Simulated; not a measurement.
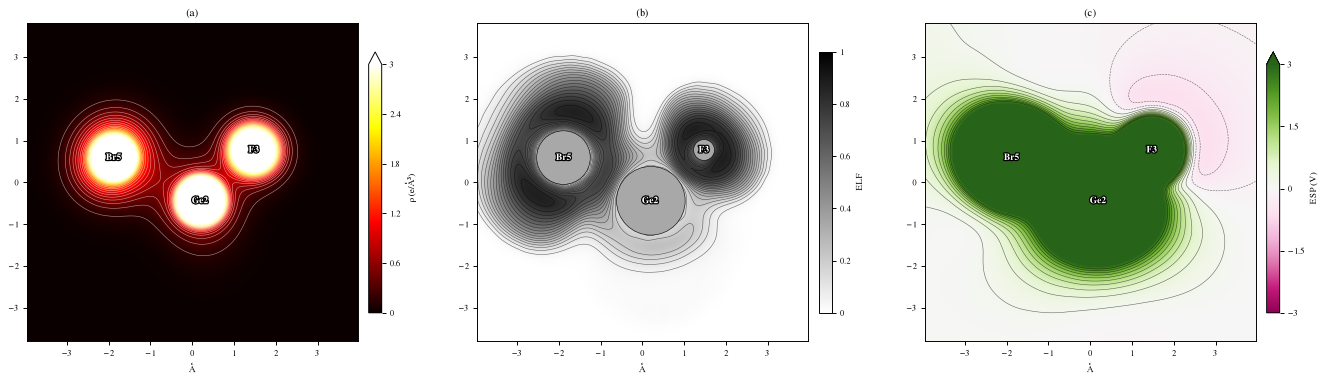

Br2F2Ge (SMILES [F][Ge]([F])([Br])[Br]). (a) electron density; (b) electron localisation function; (c) molecular electrostatic potential on the plane of atoms F3, Ge2 and Br5. Grey discs cover the atomic cores in the ELF map.

Not at a stationary point (largest force 1.8 eV/Å).

The calculation used an electronic-structure code, SCF blyp, Gaussian basis.

The calculation's input:

```
crystal:
  periodic: [false, false, false]
  atoms:
    - { symbol: F, position_ang: [1.2883, -1.3214, 0.4543] }
    - { symbol: Ge, position_ang: [0.0132, -0.0625, 0.1139] }
    - { symbol: F, position_ang: [-0.8614, 0.3373, 1.5883] }
    - { symbol: Br, position_ang: [-1.427, -0.8749, -1.4484] }
    - { symbol: Br, position_ang: [1.0368, 1.8479, -0.7494] }
basis:
  gaussian:
    orbitals: def2-SVP
hamiltonian:
  xc: blyp
output:
  orbitals: {}
  forces: true
```

Launched as:

```sh
python methods.py
```

Question: Read the bonding off the picture.

Answer: Atoms in the plane: Ge, F and Br. Ge–F (1.76 Å): ρ at the midpoint is about 0.88 e/Å³; the ELF peaks at about 0.80 in the valence shell of F, 0.5 Å from its nucleus, and is about 0.25 at the midpoint. Ge–Br (2.33 Å): ρ is about 0.63 e/Å³ halfway; the ELF peaks at about 0.75 in the valence shell of Br, 1.0 Å from its nucleus, and is about 0.70 at the midpoint. The ELF also peaks beside Br5 and F3, away from the bonds: lone-pair regions. Outside the dense part of the molecule the potential is most negative (−0.6 V) near F3.

Timing: the run behind this (5 atoms in its input) took 4.3 s of wall time on one thread of Arm Neoverse V1. The host was shared, so the time is rough. The program was a development build.
